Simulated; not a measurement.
# CH5AlGeO: what the fields show

```xyz
9

C    -0.4694    0.8540   -0.5216
O     0.8750    0.7607   -0.9685
Al    1.6193   -0.5695   -0.1709
Ge   -0.6248   -0.6716    0.7960
H    -1.1636    0.7477   -1.3617
H    -0.6544    1.8271   -0.0548
H     3.1023   -1.0374   -0.3692
H    -1.6608   -1.7331    0.4025
H    -0.9349   -0.2244    2.2309
```

All numbers below come from UKS BHLYP-D4/def2-SVP.

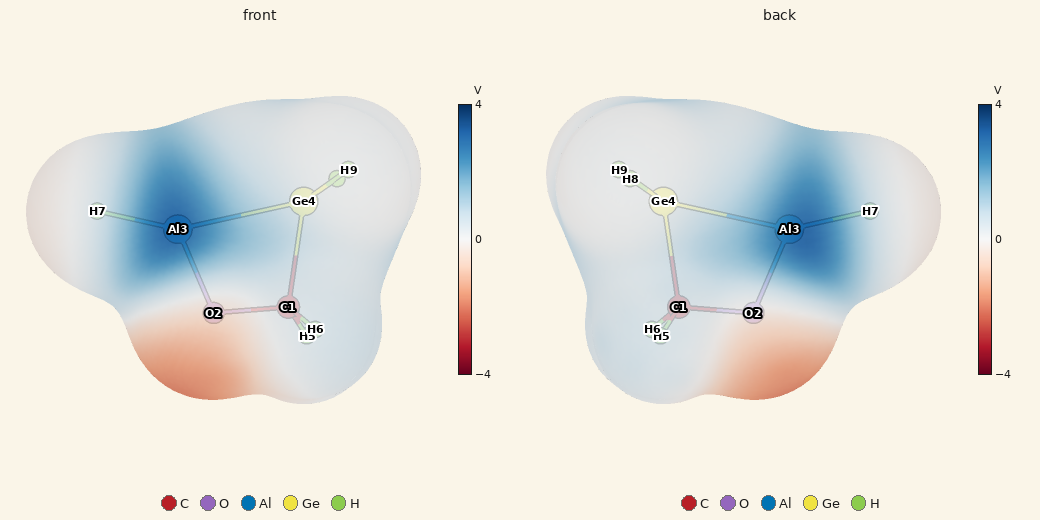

Figure 1. The molecular electrostatic potential painted on the density surface at 0.002 e/bohr³, seen from the front and from behind; the colour scale runs from red (negative) to blue (positive).

Where is the surface potential most negative and most positive?

Answer. The most negative region (about −1.9 V) lies over O2, the most positive (about +3.2 V) over Al3. O2 is a likely acceptor of a hydrogen bond.

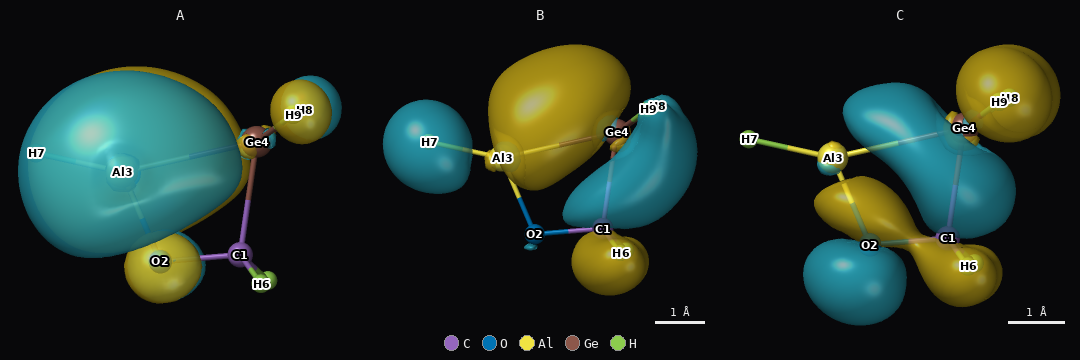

Figure 2. Three frontier orbitals at ±0.08 Å⁻³ᐟ² (yellow and cyan are the two phases), in no order.

Which picture is the HOMO−1, the HOMO and the LUMO?

Answer. C is the HOMO−1 (−8.66 eV). It lies mainly on O2 (about 40 %), Ge4 (about 25 %), C1 (about 15 %) and Al3 (about 5 %). B is the HOMO (−7.92 eV). Its weight (Hirshfeld) is mainly on Ge4 (about 40 %), Al3 (about 25 %), C1 (about 15 %) and H7 (about 10 %). A is the LUMO (−0.55 eV). By Hirshfeld shares it lies mainly on Al3 (about 70 %), Ge4 (about 15 %) and O2 (about 10 %).

What is the HOMO–LUMO gap?

Answer. 7.37 eV between the orbital energies.

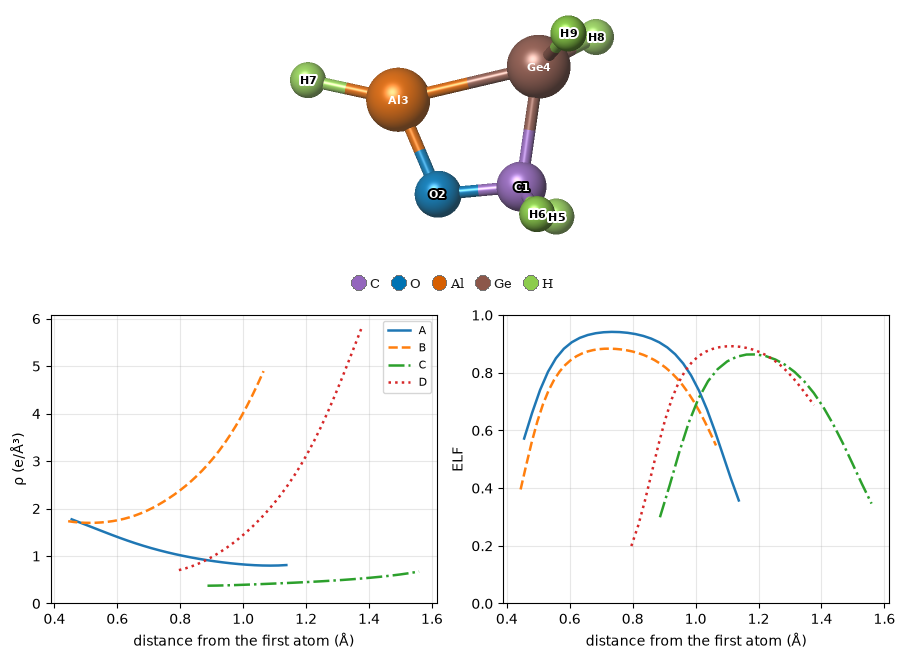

Figure 3. Electron density and ELF along straight lines between neighbouring atoms. The curves leave out the atomic cores. The structure is drawn too.

Which curve belongs to which contact (Al–Ge, Al–O, C–Ge and C–O)? The first atom named is at distance zero.

Answer. Curve A: C–Ge (2.02 Å): the density is about 0.82 e/Å³ at the midpoint; the ELF peaks at about 0.95 in the valence shell of C, 0.7 Å from its nucleus, and is about 0.75 at the midpoint. Curve B: C–O (1.42 Å): the density is about 2 e/Å³ at the midpoint, with its minimum of 1.7 e/Å³ about 0.5 Å from C; the ELF peaks at about 0.90 between the atoms (a polar covalent bond). Curve C: Al–Ge (2.45 Å): the density is about 0.46 e/Å³ at the midpoint; the ELF peaks at about 0.85 between the atoms, as expected for a shared electron pair. Curve D: Al–O (1.72 Å): the density is about 0.85 e/Å³ at the midpoint; the ELF peaks at about 0.90 in the valence shell of O, 0.6 Å from its nucleus, and is about 0.45 at the midpoint.

Cost: the BHLYP-D4/def2-SVP relaxation behind this (9 atoms in its input) took 35 s of wall time on 2 threads of Arm Neoverse V2, with a peak memory of 0.33 GiB. Command: `dft run input.yaml --threads 2 --pin off --max-ram 3072MiB --backend cpu --events-out ev --progress --plain --runs-dir out`. The host was shared, and the program was a development build.
